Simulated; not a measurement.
A series of calculations on BN$_{2}$H$_{7}$O

**1. Relaxation**

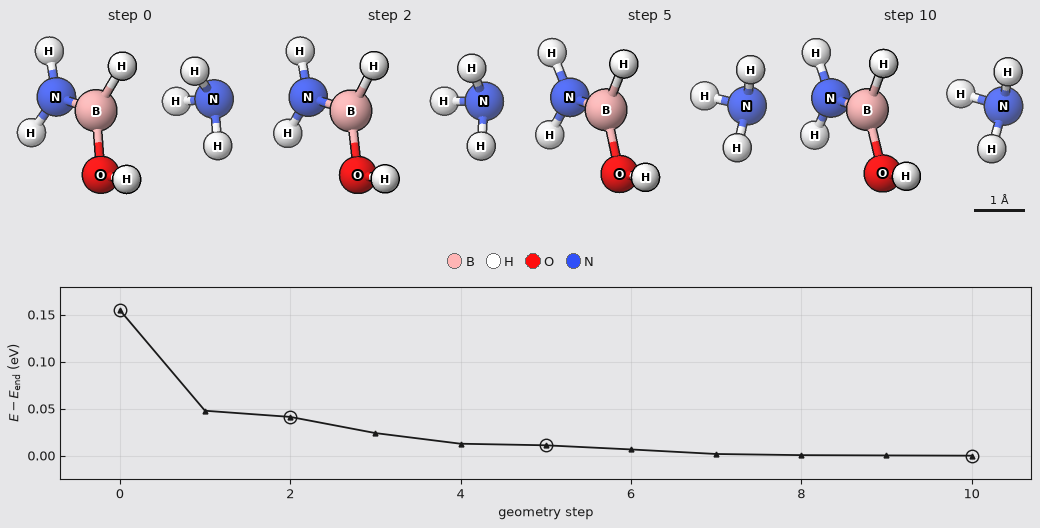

Frames of a relaxation of BN₂H₇O, marked on the history of the run. A ball-and-stick model, seen from a free direction.

The run was meant to prepare an end point of a later path (reaction) calculation, from a guessed geometry; whether the relaxed structure still is that end point isn't judged here.

The calculation used RKS r2SCAN-D4/def2-SVP. (no spin polarisation; force threshold 0.03 eV/Å; at most 50 steps)

Question: Describe the path.

Answer: Over 10 geometry steps the energy falls by 0.155 eV. The largest force component goes from 0.87 to 0.022 eV/Å. An H atom moves most after the best rigid fit: 0.69 Å. Largest moves by element: H 0.69 Å, N 0.27 Å, B 0.19 Å, O 0.05 Å. Near-neighbour distances that change, for instance: H–N 1.038 → 1.022 Å, B–H 1.200 → 1.213 Å, B–N 1.409 → 1.404 Å. From step 0 to 2: an H atom moves most (0.37 Å), energy −0.114 eV. From step 2 to 5: an H atom moves most (0.39 Å), energy −0.030 eV. From step 5 to 10: an H atom moves most (0.12 Å), energy −0.011 eV.

```json
{"step": "0", "E − E(0), eV": "0.0000", "largest force component, eV/Å": "0.8715"}
{"step": "1", "E − E(0), eV": "-0.1071", "largest force component, eV/Å": "0.3502"}
{"step": "2", "E − E(0), eV": "-0.1137", "largest force component, eV/Å": "0.5324"}
{"step": "3", "E − E(0), eV": "-0.1309", "largest force component, eV/Å": "0.7218"}
{"step": "4", "E − E(0), eV": "-0.1422", "largest force component, eV/Å": "0.3323"}
{"step": "5", "E − E(0), eV": "-0.1439", "largest force component, eV/Å": "0.1630"}
{"step": "6", "E − E(0), eV": "-0.1483", "largest force component, eV/Å": "0.2344"}
{"step": "7", "E − E(0), eV": "-0.1531", "largest force component, eV/Å": "0.0533"}
{"step": "8", "E − E(0), eV": "-0.1544", "largest force component, eV/Å": "0.0301"}
{"step": "9", "E − E(0), eV": "-0.1547", "largest force component, eV/Å": "0.0722"}
{"step": "10", "E − E(0), eV": "-0.1549", "largest force component, eV/Å": "0.0218"}
```

**2. Relaxation**

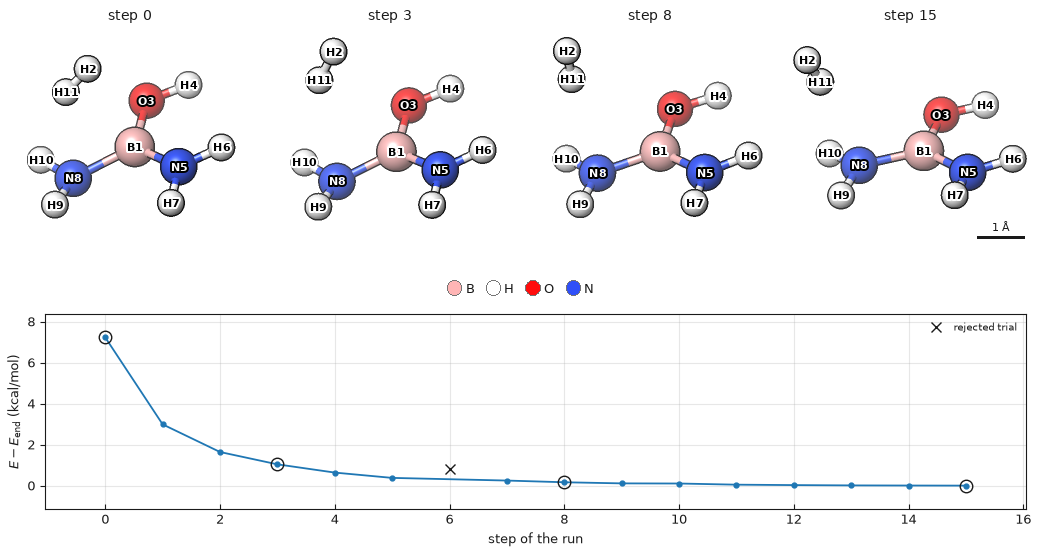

Frames of a relaxation of BN2H7O, marked on the history of the run. The picture is a ball-and-stick view, seen from a free direction.

The run was meant to prepare an end point of a later path (reaction) calculation, from a guessed geometry; whether the relaxed structure still is that end point isn't judged here.

Computed with RKS r2SCAN-D4/def2-SVP. (no spin polarisation; force threshold 0.03 eV/Å; at most 50 steps)

What happens along the run?

The atom that moves furthest after the best rigid fit is H2 (1.53 Å). By element the largest moves are H 1.53 Å, O 0.54 Å, N 0.31 Å, B 0.27 Å. Near-neighbour distances that change, for instance: B1–N8 1.488 → 1.425 Å, H2–H11 0.717 → 0.762 Å, B1–O3 1.377 → 1.384 Å, B1–N5 1.421 → 1.427 Å. The energy falls by 7.22 kcal/mol in 14 accepted moves (15 points after the start). Largest force component: 1.9 eV/Å at the start, 0.012 eV/Å at the end. The line search rejected the trial step at point 6 of the run, counted from 0. The forces were under the threshold at step 8 (counted from 0), but the run went on from there. Cost: 35 s on 2 threads of Arm Neoverse V2, on a shared host, peak memory 0.14 GiB. From step 0 to 3: H2 moves most (0.58 Å), energy −6.19 kcal/mol. From step 3 to 8: H2 moves most (0.58 Å), energy −0.87 kcal/mol. From step 8 to 15: H2 moves most (0.49 Å), energy −0.16 kcal/mol.

| step | E − E(0), kcal/mol | largest force component, eV/Å | note |
| --- | --- | --- | --- |
| 0 | 0.00 | 1.9071 |  |
| 1 | -4.24 | 0.7606 |  |
| 2 | -5.59 | 0.3715 |  |
| 3 | -6.19 | 0.1763 |  |
| 4 | -6.59 | 0.0916 |  |
| 5 | -6.85 | 0.1477 |  |
| 6 | -6.41 | 1.0170 | rejected |
| 7 | -6.98 | 0.0536 |  |
| 8 | -7.06 | 0.0232 |  |
| 9 | -7.12 | 0.1650 |  |
| 10 | -7.12 | 0.1649 |  |
| 11 | -7.18 | 0.0582 |  |
| 12 | -7.20 | 0.0501 |  |
| 13 | -7.21 | 0.0718 |  |
| 14 | -7.22 | 0.0466 |  |
| 15 | -7.22 | 0.0121 |  |

Limits of the set-up: the start holds two separate molecules, 2.2 Å apart at their closest, whose relative position is a soft coordinate.

**3. Path**

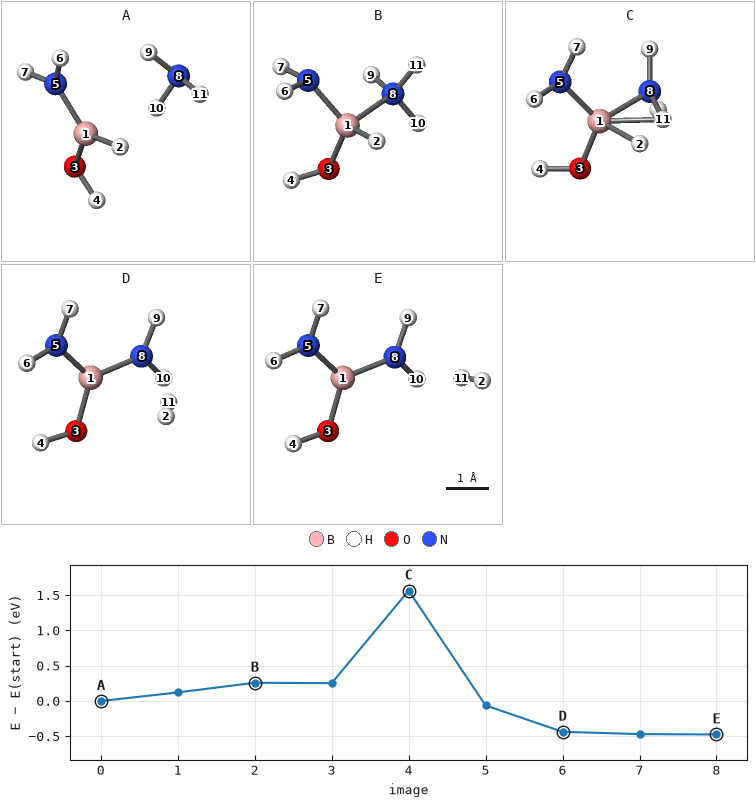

NEB run on BN$_{2}$H$_{7}$O, made up at the start of BNH₄O and NH$_{3}$. Images are numbered from 0 (start) to 8 (end). Frames A to E are images 0, 2, 4, 6, 8. Style: ball-and-stick. Shown at a tilt.

Computed with RKS r2SCAN-D4/def2-SVP. Settings: 7 movable images; climbing image; force threshold 0.05 eV/Å; iteration limit 60; starting path through a guess of the saddle point.

### Read off the barrier and say what moves.

Breaking: B1–H2 (1.21 → 1.49 at the top → 3.94 Å), N8–H11 (1.02 → 1.28 at the top → 2.61 Å). Forming: B1–N8 (3.16 → 1.59 at the top → 1.42 Å), H2–H11 (2.94 → 1.08 at the top → 0.76 Å). Forward barrier 1.56 eV, backward barrier 2.04 eV, with image 4 at the top; the reaction energy is −0.47 eV. The band converged in 31 iterations. The largest component of the band force went from 19 to 0.035 eV/Å. The climbing image converged on the top of the path. Its vibrational analysis gives 2 imaginary modes over 30i cm⁻¹, so it isn't confirmed as a transition state.

Limits of the set-up: the start holds two separate molecules, 2.7 Å apart at their closest, whose relative position is a soft coordinate.

The run took 7 min on 2 threads of Arm Neoverse V2 (shared host), peak memory 0.15 GiB.
